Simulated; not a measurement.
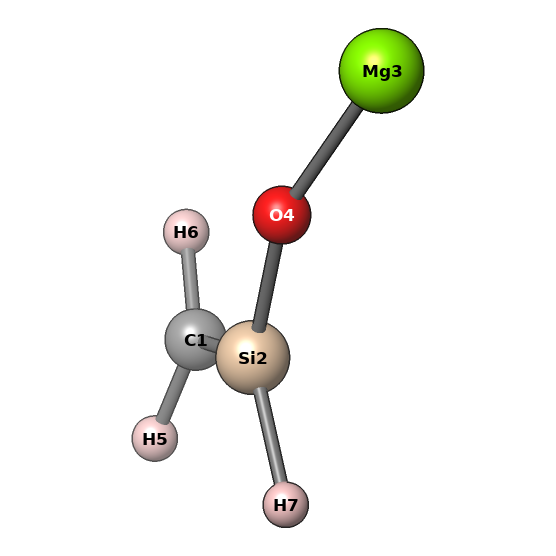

C1 lies behind Si2. The molecule seen a little off the Si2–C1 bond, Si2 in front. Depth is shown by fading: the farther an atom, the more it takes the colour of the background. The species has charge +1 and is a spin singlet. The geometry was computed by an optimisation with PBE-D4/def2-SVP. No frequency run is at hand to confirm it as a minimum.

What is the torsion angle O4–Si2–C1–H5? The sign is positive where the front bond must turn clockwise to cover the back bond.

Answer. −167°, antiperiplanar (anti).

Timing: the calculation behind this (7 atoms in its input) took 35 s of wall time on 2 threads of Arm Neoverse V1. The host was shared, so the time is rough. The program was a development build.
